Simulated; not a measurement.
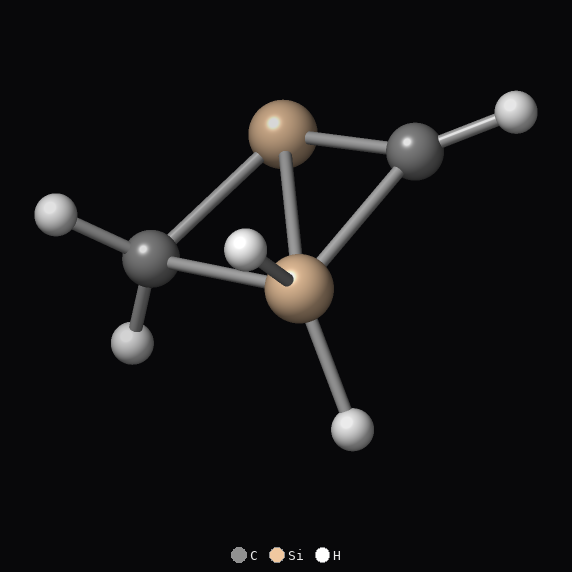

Charge +1, singlet. The geometry was computed by an optimisation with PBE0-D4/def2-TZVP. No frequency run is at hand to confirm it as a minimum. Level of theory: RKS PBE0-D4/def2-TZVP.

Question: Give the dispersion correction at this level.

Answer: −16.6 kJ/mol.

The PBE0-D4/def2-TZVP run behind this (9 atoms in its input) took 39 s of wall time on 2 threads of Arm Neoverse V2. The host was shared with other jobs. The program was a development build.
